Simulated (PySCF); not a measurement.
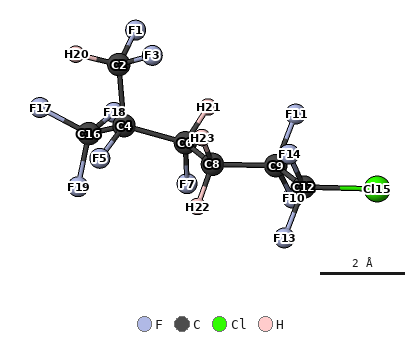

Fig. 1: The structure as given in the input (ball-and-stick view, seen at a tilt; atoms are numbered from 1 in the order of the input).

**Run report: C₇H₄ClF₁₁, single-point calculation**

- system: C₇H₄ClF₁₁
- method: PBE0/def2-SVP single-point energy, gas phase (PySCF 2.14.0)

The geometry comes from this level: GFN2-xTB.

**The input**
```
{"job": {"xc": "PBE0", "basis": "def2-SVP", "kind": "sp"}, "charge": 0, "multiplicity": 1}
F     -2.683748     0.579683    -1.618337
C     -2.155246     1.159556    -0.529153
F     -1.200831     2.004530    -0.962093
C     -1.537015     0.081500     0.392044
F     -1.166618     0.708599     1.555615
C     -0.323651    -0.616987    -0.267991
F     -0.216203    -1.882722     0.237143
C      0.980040     0.140461     0.002821
C      2.084435    -0.315293    -0.948714
F      2.332391    -1.635169    -0.840832
F      1.715108    -0.108805    -2.235697
C      3.410494     0.454801    -0.692773
F      3.791546     0.276955     0.582140
F      3.197972     1.772742    -0.838000
Cl     4.701276    -0.070060    -1.785237
C     -2.637297    -0.947602     0.774850
F     -3.782556    -0.314514     1.063032
F     -2.894391    -1.787289    -0.221613
F     -2.301627    -1.650926     1.843916
H     -2.930165     1.744680    -0.011124
H     -0.518470    -0.724046    -1.344659
H      1.294363    -0.055435     1.030875
H      0.835442     1.212324    -0.137343
```

The first line tells a small driver script what to run in PySCF; the rest is the geometry in Å.

Machine: 1 CPU thread, shared host.

Command:
```bash
OMP_NUM_THREADS=1 python <driver script> task.json out
```

**The program's output**
```
coarse grid: 23656 points
cycle   1  E = -1824.2313226822  dE =  3.209e+00  |g| = 1.675e+00  |ddm| = 5.355e+00
cycle   2  E = -1823.4951830443  dE =  7.361e-01  |g| = 2.714e+00  |ddm| = 3.934e+00
cycle   3  E = -1824.7265717550  dE = -1.231e+00  |g| = 1.046e-01  |ddm| = 2.611e+00
cycle   4  E = -1824.7277233446  dE = -1.152e-03  |g| = 7.489e-02  |ddm| = 1.683e-01
cycle   5  E = -1824.7288012409  dE = -1.078e-03  |g| = 1.326e-02  |ddm| = 7.882e-02
cycle   6  E = -1824.7288263062  dE = -2.507e-05  |g| = 3.980e-03  |ddm| = 1.370e-02
cycle   7  E = -1824.7288292623  dE = -2.956e-06  |g| = 6.112e-04  |ddm| = 4.268e-03
final grid: 239336 points
cycle   8  E = -1824.9570335291  dE = -8.957e-05  |g| = 1.058e-02  |ddm| = 4.753e-02
cycle   9  E = -1824.9570122152  dE =  2.131e-05  |g| = 1.564e-02  |ddm| = 2.398e-02
cycle  10  E = -1824.9570552869  dE = -4.307e-05  |g| = 8.373e-04  |ddm| = 1.405e-02
cycle  11  E = -1824.9570554155  dE = -1.287e-07  |g| = 3.193e-04  |ddm| = 1.327e-03
cycle  12  E = -1824.9570554344  dE = -1.891e-08  |g| = 9.036e-05  |ddm| = 3.864e-04
cycle  13  E = -1824.9570554358  dE = -1.406e-09  |g| = 2.384e-05  |ddm| = 1.057e-04
cycle  14  E = -1824.9570554359  dE = -9.095e-11  |g| = 7.821e-06  |ddm| = 3.111e-05
```

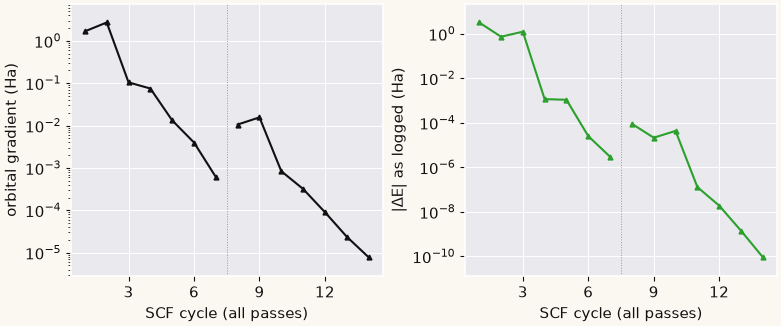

Fig. 2: Convergence of the self-consistent field: orbital gradient and size of the energy change against the SCF cycle. The dotted line marks the change from a coarse to the final integration grid. The first 7 cycles use a coarse grid, the final grid takes over at cycle 8, and the field converges after 14 cycles in all.

```
converged SCF energy = -1824.9570554359
```

**Results in brief**

```json
{"quantity": "outcome", "value": "converged"}
{"quantity": "total energy", "value": "−1824.957055 hartree"}
{"quantity": "HOMO", "value": "−9.66 eV"}
{"quantity": "LUMO", "value": "0.37 eV"}
{"quantity": "dipole moment", "value": "2.00 D"}
{"quantity": "wall time", "value": "55 s"}
{"quantity": "peak memory", "value": "1.4 GiB"}
```

Hardware used: one thread of Arm Neoverse V1. The machine was shared with other jobs.
